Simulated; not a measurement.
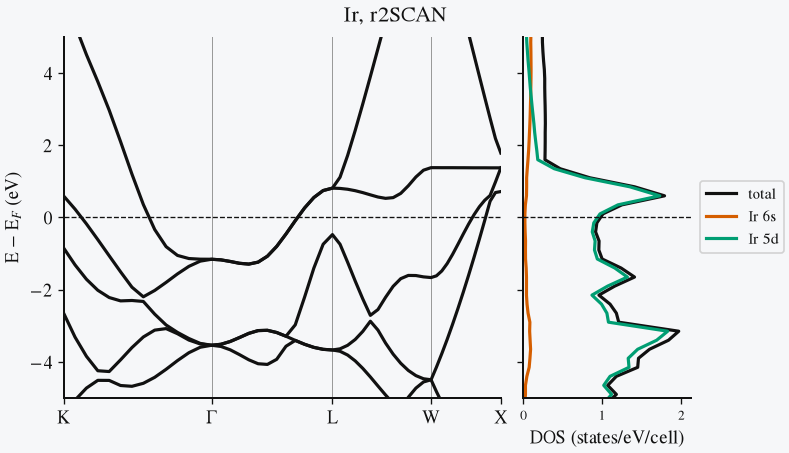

Band structure and density of states. Energies are counted from the Fermi level. The partial curves are projected on Löwdin-orthogonalised atomic shells.

Question: Which Bravais lattice do the labels of the path belong to?

Answer: A face-centred cubic lattice: the path K–Γ–L–W–X runs through the special points of its Brillouin zone.

System: Ir, space group Fm-3m (No. 225), 1 atom in the cell, a structure borrowed from another compound.

```yaml
crystal:
  lattice:
    - [0.00000, 1.97106, 1.97106]
    - [1.97106, 0.00000, 1.97106]
    - [1.97106, 1.97106, 0.00000]
  atoms:
    - { symbol: Ir, position: [0.00000, 0.00000, 0.00000] }
```

Computed with an electronic-structure code: DFT with r2SCAN, PAW plane waves, no spin polarisation, 15×15×15 k mesh, 500 eV cutoff, Fermi-Dirac smearing of 0.1 eV.

Question: Does this material conduct, going by its bands?

Answer: A metal: 4 bands cross the Fermi level along this path.

Question: What carries the states at the Fermi level?

Answer: By projected weight, the states within 0.3 eV of the Fermi level are Ir 5d almost alone.

Question: On which lines of the path do bands cross the Fermi level?

Answer: Bands cross the Fermi level on K–Γ, Γ–L and W–X, and not on L–W.

Question: What is the density of states at the Fermi level?

Answer: The density of states at the Fermi level is about 0.97 per eV and cell (mean within 0.25 eV).

The structure was built from a prototype or by substitution, so it need not be a known phase. The cell is at −23 GPa in this functional. Spin-orbit coupling is left out, which matters for Ir.

The run behind this took 5.1 s on one thread (processor not recorded). The program was a development build.
